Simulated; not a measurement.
## Screened interactions in TaO2 (1T sheet)

Wanted: the parameters of a Hubbard-Kanamori model for TaO2 (1T sheet).

Method: non-magnetic PBE, then constrained RPA, plane waves, PAW.

## (1) Set-up

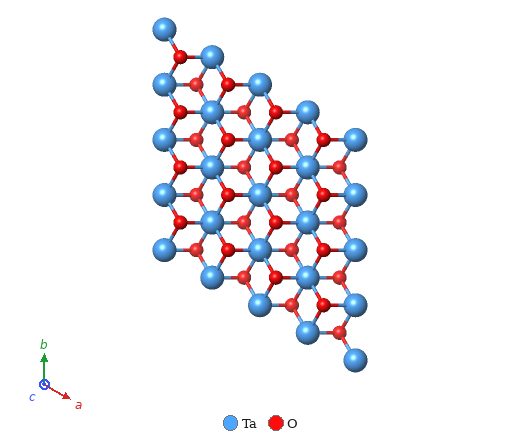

The cell as given, from above (tantalum blue, oxygen red). 4×4×1 cells are drawn. Some periodic images of atoms are drawn too.

The cell holds 3 atoms: 1 Ta and 2 O. Cell: a = 3.040 Å, b = 3.040 Å, c = 28.793 Å, α = 90.0°, β = 90.0°, γ = 120.0°. Vacuum lies along c.

The structure was relaxed with PBE. The structure was generated from a model, not taken from a measurement. The runs that relaxed it are not among those shown. The program's search for lower electronic states was switched off, so nothing shows that the state found is the lowest. Spin-orbit coupling is left out unless a step names it. The default PAW set here is soft_2. Its files were made with PBE. The Coulomb interaction is cut off across the vacuum.

## (2) PBE bands and orbital weights

This step: DFT, PBE, plane waves, PAW.

File input.yaml:

```yaml
crystal:
  lattice:
    - [0.0, 2.14945937, 2.14945937]
    - [2.14945937, -2.14945937, 0.0]
    - [16.6235821, 16.6235821, -16.6235821]
  atoms:
    - { symbol: Ta, position: [0.0, 0.0, 0.3211981356] }
    - { symbol: O, position: [0.3333333333, 0.6666666667, 0.3602235766] }
    - { symbol: O, position: [0.6666666667, 0.3333333333, 0.2821726945] }
  periodic: [true, true, false]
kpoints:
  mp_grid: { grid: [12, 12, 1] }
  band_path:
    path:
      - [0.0, 0.0, 0.0]
      - [0.5, 0.0, 0.0]
      - [0.33333333, 0.33333333, 0.0]
      - [0.0, 0.0, 0.0]
    npoints: 10
hamiltonian:
  xc: pbe
scf:
  occupations: { method: gaussian, width: 0.08 }
  n_extra_bands: 19
  max_iter: 150
  lower_state_search: "off"
output:
  eigenvalues: true
  forces: true
  stress: true
  fatbands: true
  write_density: true
  write_potential: true
  elf: true
  volumetric_format: npy
```

The run is started by

```console
> dft run input.yaml --threads 4 --pin off --max-ram 14745MiB --backend cpu --events-out ev --progress --plain --runs-dir out
```

Numbers of over 12 decimals in the logs are rounded to 6 here.

The program printed:

```text
scf.n_extra_bands = 19 over 13 filled bands (N_el = 25.0): the run solves 32 bands
Engine: dft, aarch64-unknown-linux-gnu
Pseudopotentials: kind: paw
Pseudopotential: Ta, paw, valence charge 13, recommended cutoff 420 eV (normal), Ta.paw
Pseudopotential: O, paw, valence charge 6, recommended cutoff 420 eV (normal), O.paw
Functional definition: PBE
  parameter kappa = 0.804
  parameter beta = 0.066725
  exchange = pbe_x(kappa = kappa, mu = beta*pi^2/3)
  correlation = pbe_c(beta = beta)
Crystal: 3 atoms, lattice volume = 230.412 Å³
Basis set: ecut = 420 eV, 4465 PW (Γ), exchange–correlation on 48×48×400 points (8 copies of the dense FFT grid, shifted against one another)
Bands: 32, of which v1, the nominal top of the filled ones, is band 13 counted from 1 (12 counted from 0)
Symmetry: 12 space group operations
Space group: P-3m1 (ITA 164), of the structure as read, at distance tolerance 6.1e-5 Å
k-points: 19 of 144
Non-local potential: Ta, projectors of the file, l = 0: 3, l = 1: 2, l = 2: 2, l = 3: 1
Non-local potential: O, projectors of the file, l = 0: 2, l = 1: 2, l = 2: 1
PAW form: soft (Blöchl's): semilocal exchange-correlation on the pseudo side does not see the compensation charge
PAW one-centre angular grid: Ta, 590 points (default); XC on 64 Gauss nodes
PAW one-centre angular grid: O, 110 points (default); XC on 64 Gauss nodes
Initial density: superposition of atomic densities (neutral atoms: chi_scale 0, normalization atom), corrected by the library's trained network
Initial wavefunctions: pseudopotential atomic-orbital guess
Functional: x = pbe(κ = 0.804, μ = 0.219515), c = pbe(β = 0.066725)
SCF iter   1: F=—  HF=-11069.083299 eV  |F-HF|=—  |Δ(HF+E_count)|=         —  Δρ=2.90e-3  dr2=1.42e-2  ethr=1.77e-3  ⟨swp⟩=11.6  Hψ=4651  notcnv=0  defer=141
preconditioner: auto → LDOS  [insulator: Δε(μ)=0.078 eV  Ē_g=17.670 eV  σ=0.080 eV  W_gap=0.51  n_scr=16 (ndim 8)  ℏωp=10.1 eV  f_vac=0.817  D(μ)=2.87/eV (n_scr^D=12)  ε∞_Penn≈1.3  β→1.0]
SCF iter   2: F=—  HF=-11069.084091 eV  |F-HF|=—  |Δ(HF+E_count)|=   7.92e-4  Δρ=1.18e-3  dr2=1.95e-3  ethr=5.66e-5  ⟨swp⟩=3.5  Hψ=1309  notcnv=0  defer=267
SCF iter   3: F=—  HF=-11069.083826 eV  |F-HF|=—  |Δ(HF+E_count)|=   2.65e-4  Δρ=4.26e-4  dr2=4.55e-4  ethr=7.80e-6  ⟨swp⟩=3.1  Hψ=666  notcnv=0  defer=267
SCF iter   4: F=—  HF=-11069.083828 eV  |F-HF|=—  |Δ(HF+E_count)|=   2.06e-6  Δρ=1.71e-4  dr2=8.64e-5  ethr=1.82e-6  ⟨swp⟩=2.6  Hψ=569  notcnv=0  defer=267
SCF iter   5: F=—  HF=-11069.083797 eV  |F-HF|=—  |Δ(HF+E_count)|=   3.07e-5  Δρ=3.90e-5  dr2=3.97e-6  ethr=3.46e-7  ⟨swp⟩=3.0  Hψ=663  notcnv=0  defer=267
SCF iter   6: F=-11069.083800 eV  HF=-11069.083800 eV  |F-HF|=3.85e-7  |Δ(HF+E_count)|=   2.27e-6  Δρ=5.93e-6  dr2=7.60e-8  ethr=4.00e-10  ⟨swp⟩=34.5  Hψ=9347  notcnv=0
SCF 1 converged in 6 iterations: F = -11069.083800 eV  dr2 = 7.60e-8
  greatest PAW one-centre occupation: 0.999 electrons in one spin orbital (limit 2), on the Ta atom at site 0 (counted from 0), in its partial waves of l = 0
NSCF: frozen V_eff on 31 k-points
WARN: The output density's exchange-correlation potential varies sharply where the density is thin. Do not read a vacuum level from v_tot or v_xc, or from such a field of the output density. On a cell that repeats whose density bears no net charge and no dipole along the vacuum's axis use v_es (v_loc + v_h of the components); under efield.dipole_correction with no amplitude use v_es + v_field, which holds any externa [...]
SCF converged after 6 iterations
Free energy (F): -11069.083800 eV
Harris-Foulkes:  -11069.083800 eV  (|F-HF|=3.85e-7)
Internal energy: -11069.074700 eV  (E = F + TS)
E sigma→0 (E₀):  -11069.079250 eV
Entropy (-TS):   -0.009100 eV (-3.033 meV/atom)
Fermi energy:    -5.077760 eV
--- Per-component energies (eV) ---
  E_band       = -638.745273
  E_kinetic    = 714.769379
  E_local      = -44734.247645  (includes V_loc(G=0)·N_el)
  E_nonlocal   = 109.725037
  E_hartree    = 21923.147527
  E_xc         = -365.380027
  E_vxc        = -391.427819  (∫ρ·V_xc dr)
  E_paw        = -8712.349911  (= ΣΔE_a)
  E_vpaw       = -183.843984  (= ΣTr[D̂ρ^β])
  E_aug_tail   = 0.005102  (compensation charges beyond the density's cutoff)
  E_ewald      = 19995.255838
  E_smearing   = -0.009100  (= −TS)
  E_closure    = -0.000000  (closes the sum)
  Σ components = -11069.083800   (vs F -11069.083800, Δ=0.00e0)
--- Forces (eV/Å), atoms counted from 1 ---
  atom   1  Ta     0.00000000     0.00000000     0.00000000
  atom   2  O     -0.02522376    -0.02522376     0.02522376
  atom   3  O      0.02522376     0.02522376    -0.02522376
  max |Σ_I F_I| component: 1.39e-17 eV/Å
--- 2D stress c σ (N/m, compression-positive) ---
        0.095479      -0.047740       0.047740
       -0.047740       0.095479       0.047740
        0.047740       0.047740       0.095479
  P = ½ c Tr σ = 0.1432 N/m
--- Band table (eV; the first three rows and the last of 19) ---
  k-point 0: bands = [... 9 lower, -9.6402, -9.1453, -9.1453, -4.9366, -4.9366, -3.4613, -2.3399, -0.4639 (-0.4653°), ... 15 higher]
  k-point 1: bands = [... 9 lower, -9.5644, -9.4554, -9.2786, -4.9780, -4.7390, -3.4403, -2.0386, -0.6614 (-0.6615°), ... 15 higher]
  k-point 2: bands = [... 9 lower, -10.3938, -9.5659, -9.2103, -5.1277, -4.2490, -3.3819, -1.4203, -0.7703 (-0.7703°), ... 15 higher]
  k-point 18: bands = [... 9 lower, -10.5027, -10.5027, -9.8776, -4.1355, -3.6266, -3.6266, 0.6078, 0.6078, ... 15 higher]
  ° read free of the cell's end (the report's vacuum.weakly_bound_levels)
  °? not known for the slab's own: over its row's bound_up_to_ev there, or no deeper under its free states than its continued_xc_part_ev in size
```

It took 6.6 s on 4 threads of Arm Neoverse V1, shared host; peak memory 0.59 GiB.

In the SCF lines HF is the Harris–Foulkes energy and dr2 the Hartree energy of the density residual, in eV; the loop may stop once dr2 is under the threshold and the program's other checks hold. Hψ counts applications of the Hamiltonian.

The electronic bands at the labelled points (eV, zero at the Fermi level):

| point | band 9 | band 10 | band 11 | band 12 | band 13 | band 14 | band 15 | band 16 |
| --- | --- | --- | --- | --- | --- | --- | --- | --- |
| Γ | -7.25 | -4.56 | -4.07 | -4.07 | 0.14 | 0.14 | 1.62 | 2.74 |
| M | -5.95 | -5.91 | -4.63 | -4.52 | -0.72 | 2.47 | 2.73 | 5.48 |
| K | -6.81 | -5.42 | -5.42 | -4.80 | 0.94 | 1.45 | 1.45 | 5.69 |
| Γ | -7.25 | -4.56 | -4.07 | -4.07 | 0.14 | 0.14 | 1.62 | 2.74 |

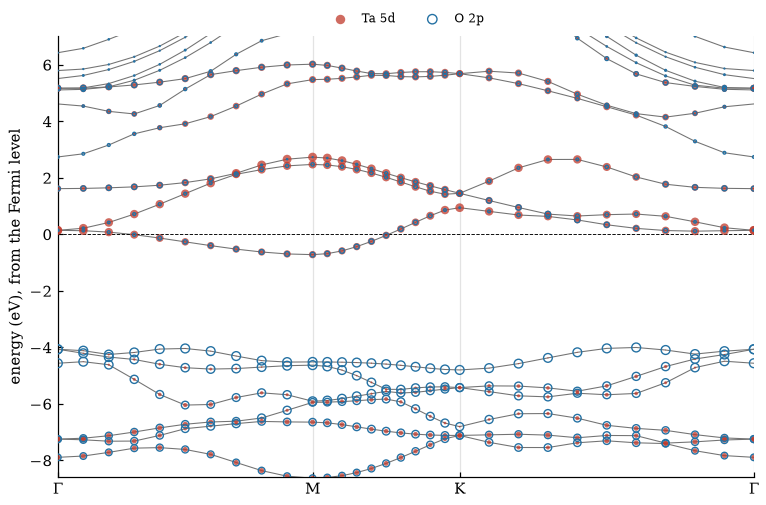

Electronic bands along the path; dots are coloured as in the legend, and their area grows with the weight.

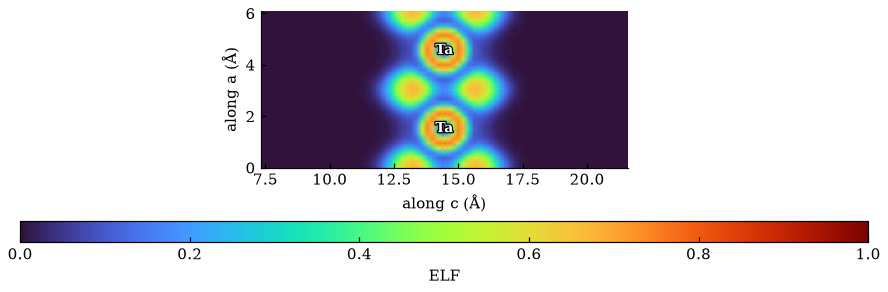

ELF in the ca plane at fractional y = 0.000, with atoms of Ta within 0.2 Å of it. It is the smooth field of the valence electrons, not physical close to the nuclei. The map starts off the cell's origin, so that atoms lie inside it. The far vacuum is left out of the map.

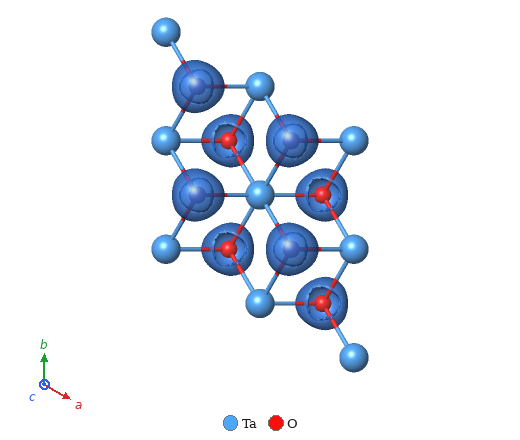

Surface of ELF = 0.79. 2×2×1 cells are drawn.

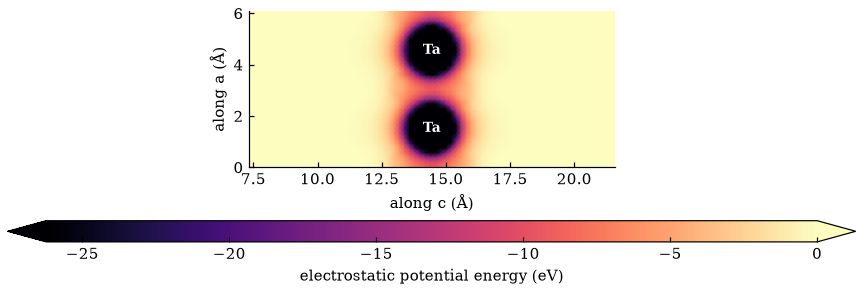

Electrostatic potential energy in the ca plane at fractional y = 0.000, with atoms of Ta within 0.2 Å of it. With pseudopotentials it is smooth inside the atoms' cores, unlike the true potential. The map starts off the cell's origin, so that atoms lie inside it. The far vacuum is left out of the map.

## (3) Constrained RPA: Ta t2g, bands v1 to c2, 6×6×1 mesh, medium accuracy

Constrained RPA screens the interaction with every transition except those inside the target bands, which a later many-body model would treat itself.

This step: constrained RPA on PBE, plane waves, PAW.

input.yaml, the sections that differ from step 2:

```yaml
kpoints:
  mp_grid: { grid: [12, 12, 1] }
output:
  crpa:
    kmesh: [6, 6, 1]
    target_bands: [v1, c2]
    projections: [{ species: Ta, l: d, shell: 5, orbitals: [dxz, dyz, dxy] }]
  local_orbitals:
    kmesh: [12, 12, 1]
    orbitals: [{ species: Ta, l: d, shell: 5, orbitals: [dxz, dyz, dxy] }]
    window: { bands: [v1, c2] }
    seedname: lo
# crystal, hamiltonian, scf: as in step 2
```

The program printed:

```text
[...]
Crystal: 3 atoms, lattice volume = 230.412 Å³
Basis set: ecut = 420 eV, 4465 PW (Γ)
Bands: 32, of which v1, the nominal top of the filled ones, is band 13 counted from 1 (12 counted from 0)
Symmetry: 12 space group operations
[...]
k-points: 19 of 144
[...]
SCF iter   1: F=—  HF=-11069.083233 eV  |F-HF|=—  |Δ(HF+E_count)|=         —  Δρ=2.90e-3  dr2=1.42e-2  ethr=1.77e-3  ⟨swp⟩=11.6  Hψ=4651  notcnv=0  defer=141
[...]
SCF iter   6: F=-11069.083852 eV  HF=-11069.083851 eV  |F-HF|=2.07e-7  |Δ(HF+E_count)|=   2.76e-6  Δρ=5.87e-6  dr2=7.31e-8  ethr=4.00e-10  ⟨swp⟩=22.3  Hψ=6971  notcnv=0
SCF 1 converged in 6 iterations: F = -11069.083852 eV  dr2 = 7.31e-8
[...]
NSCF: frozen V_eff on 22 k-points
[...]
cRPA screening: q 1/36
cRPA screening: q 2/36
cRPA screening: q 8/36 (q-point 3)
cRPA screening: q 14/36 (q-point 4)
cRPA screening: q 17/36 (q-point 8)
cRPA screening: q 23/36 (q-point 9)
cRPA screening: q 35/36 (q-point 15)
SCF converged after 6 iterations
Free energy (F): -11069.083852 eV
[...]
Internal energy: -11069.074752 eV  (E = F + TS)
E sigma→0 (E₀):  -11069.079302 eV
Entropy (-TS):   -0.009100 eV (-3.033 meV/atom)
Fermi energy:    -5.077621 eV
[...]
--- Band table (eV; the first three rows and the last of 19) ---
  k-point 0: bands = [... 9 lower, -9.6400, -9.1452, -9.1452, -4.9365, -4.9365, -3.4612, -2.3389, -0.4676, ... 15 higher]
  k-point 1: bands = [... 9 lower, -9.5643, -9.4553, -9.2784, -4.9778, -4.7389, -3.4401, -2.0376, -0.6608, ... 15 higher]
  k-point 2: bands = [... 9 lower, -10.3936, -9.5658, -9.2102, -5.1275, -4.2488, -3.3817, -1.4194, -0.7691, ... 15 higher]
  k-point 18: bands = [... 9 lower, -10.5025, -10.5025, -9.8775, -4.1353, -3.6264, -3.6264, 0.6080, 0.6080, ... 15 higher]
  the weakly bound empty levels are not read free of the cell's end (no_gap_told)
--- cRPA (band scheme, projected local orbitals): target bands 13..15 (1-based), 3 Wannier function(s), 6×6×1 mesh, 30 bands' worth read of 35 solved, ecut_chi 136.0 eV, v(q+G=0) probe_charge, pair densities all_electron ---
  χ-basis size per q: N_G = 793..846
  window electrons = 1.0000, filled by tetrahedron_uncorrected; constrained ε̄⁻¹(q = 0, 0) head = 0.732639; min gauge Gram eig = 0.5744
  Kanamori averages over each shell's own Wannier functions (sites counted from 0, functions from 1):
    Site 0, 5D, 3 of 5 d orbitals (Wannier functions 1, 2, 3; wannier90's mr 2, 3, 5):
      screened: U = 4.3415 eV, U' = 3.7181 eV, J = 0.3049 eV
      screened, to within: U = 1.5e-2 eV, U' = 1.5e-2 eV, J = 7.1e-4 eV
      bare: V = 11.0810 eV, V' = 10.1773 eV, J = 0.4173 eV
  Hermiticity witness max|P − P†| over intra, direct and exchange elements: 9.77e-15 eV (screened), 1.78e-15 eV (bare)
  Reality witness max|Im| over intra, direct and exchange elements: 8.22e-17 eV (screened), 5.53e-17 eV (bare)
```

The job ended after 51 s (4 threads; peak memory 1.4 GiB; 3.2 min of CPU time).

Numbers from this step:

```yaml
u: 4.341 eV
u_prime_inter_orbital: 3.718 eV
j: 0.3049 eV
bare_v: 11.08 eV
bare_j: 0.4173 eV
stated_bound_on_u: 0.01463 eV
u_over_bare_v: 0.3918
electrons_in_the_window: 1.000
head_of_the_constrained_inverse_dielectric_matrix: 0.7326
least_eigenvalue_of_the_projection_s_overlap: 0.5744
target_functions: 3
bands_in_the_sums: 30
r_m_s_miss_of_the_model_bands: 2.06e-4 eV
width_of_the_target_bands: 3.451 eV
weight_of_the_projected_orbitals_in_the_window: 0.7892
```

On the Ta t2g shell, screening brings the on-site interaction from 11.1 eV down to U = 4.34 eV.

Kanamori averages over each shell's functions. Crpa shells, by row:

| site | element | shell | orbitals | U (eV) | U' (eV) | J (eV) | bare V (eV) | bare V' (eV) | bare J (eV) | bound on U (eV) |
| --- | --- | --- | --- | --- | --- | --- | --- | --- | --- | --- |
| 1 | Ta | 5D | 3 | 4.341 | 3.718 | 0.3049 | 11.08 | 10.18 | 0.4173 | 0.01463 |

Density-density elements U_iijj, eV. U matrix, by row:

| orbital | Ta1 dxz | Ta1 dyz | Ta1 dxy |
| --- | --- | --- | --- |
| Ta1 dxz | 4.341 | 3.718 | 3.718 |
| Ta1 dyz | 3.718 | 4.341 | 3.718 |
| Ta1 dxy | 3.718 | 3.718 | 4.341 |

Exchange elements U_ijji, eV. J matrix, by row:

| orbital | Ta1 dxz | Ta1 dyz | Ta1 dxy |
| --- | --- | --- | --- |
| Ta1 dxz | - | 0.305 | 0.305 |
| Ta1 dyz | 0.305 | - | 0.305 |
| Ta1 dxy | 0.305 | 0.305 | - |

Projected local orbitals of the target window. Electronic bands along the path, in eV, zero at the Fermi level; # counts the bands kept:

| point | #1 | #2 | #3 |
| --- | --- | --- | --- |
| Γ | 0.14 | 0.14 | 1.62 |
| M | -0.72 | 2.47 | 2.73 |
| K | 0.94 | 1.45 | 1.45 |
| Γ | 0.14 | 0.14 | 1.62 |

The same for Kohn-Sham, solved directly:

| point | #1 | #2 | #3 |
| --- | --- | --- | --- |
| Γ | 0.14 | 0.14 | 1.62 |
| M | -0.72 | 2.47 | 2.73 |
| K | 0.94 | 1.45 | 1.45 |
| Γ | 0.14 | 0.14 | 1.62 |

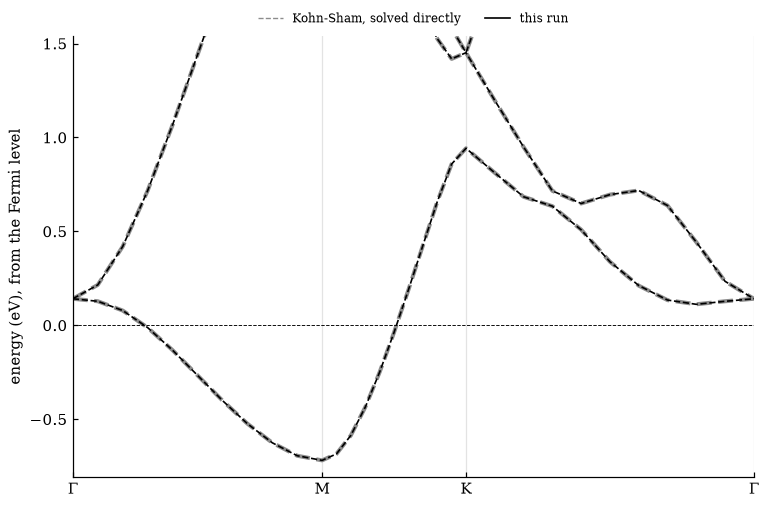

Electronic bands along the path; dashed: Kohn-Sham, solved directly.

Onsite levels, by row:

| orbital | level less Fermi level (eV) |
| --- | --- |
| Ta1 dxz | 1.199 |
| Ta1 dyz | 1.199 |
| Ta1 dxy | 1.199 |

Largest distinct elements between sites. Hoppings, by row:

| from | to | cell | distance (Å) | t (eV) |
| --- | --- | --- | --- | --- |
| Ta1 dxy | Ta1 dxy | 0 1 0 | 3.04 | -0.6464 |
| Ta1 dxz | Ta1 dxz | -1 0 0 | 3.04 | 0.1915 |
| Ta1 dxy | Ta1 dxz | -1 -1 0 | 3.04 | -0.0826 |
| Ta1 dxz | Ta1 dyz | 0 1 0 | 3.04 | 0.0691 |
| Ta1 dxy | Ta1 dxy | -1 1 0 | 5.265 | -0.0341 |
| Ta1 dyz | Ta1 dxz | 0 -2 0 | 6.08 | -0.0226 |
| Ta1 dxz | Ta1 dxz | 3 3 0 | 9.119 | -0.0199 |
| Ta1 dxz | Ta1 dxz | -2 -2 0 | 6.08 | 0.0166 |
| Ta1 dxz | Ta1 dxz | 1 -1 0 | 5.265 | 0.0133 |
| Ta1 dyz | Ta1 dyz | 2 -1 0 | 8.043 | 0.0123 |
| Ta1 dxz | Ta1 dxz | 0 2 0 | 6.08 | 0.0093 |
| Ta1 dyz | Ta1 dxy | -1 -2 0 | 5.265 | 0.0073 |

(Continued in part 2 of 2.)

[Paths, hosts, dates, memory and timing lines, banners, echoed tables and standing remarks are left out of the program output.]

[Logs are printed without paths, hosts, clocks, repeated set-up lines and the standing remarks that a program may print on its own settings, such as how far it seeks lower states.]

[Runs of the session that timed out or met a known fault of the program may be left out.]

[Hosts, paths, dates, database ids (printed as entryN), source tags and the programs' standing remarks are cut or masked in the printed files.]
